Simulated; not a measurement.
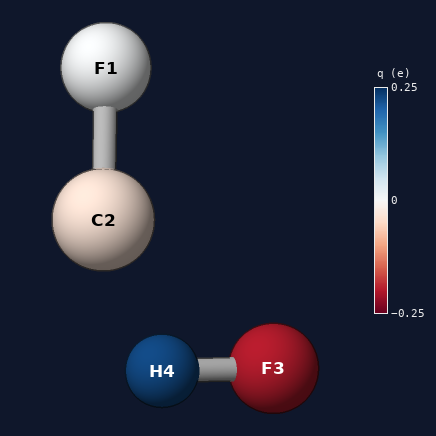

Atoms are coloured by their Mulliken charges. State: neutral, doublet. The geometry was computed by an optimisation with PBE-D4/def2-SVP. No frequency run is at hand to confirm it as a minimum. Properties computed with UKS PBE-D4/def2-SVP.

Which atom carries the highest charge (most positive or least negative)?

H4 (0.23 e).

And the lowest?

F3 (−0.20 e).

Give the Mulliken charges atom by atom.

```
atom  value (e)
  F1       0.00
  C2      −0.03
  F3      −0.20
  H4       0.23
```

Mulliken values depend strongly on the basis set and can even reverse the polarity of a bond.

Time and hardware: the run behind this (4 atoms in its input) took 22 s on 2 threads of Arm Neoverse V2. The host was shared, and the program was a development build.
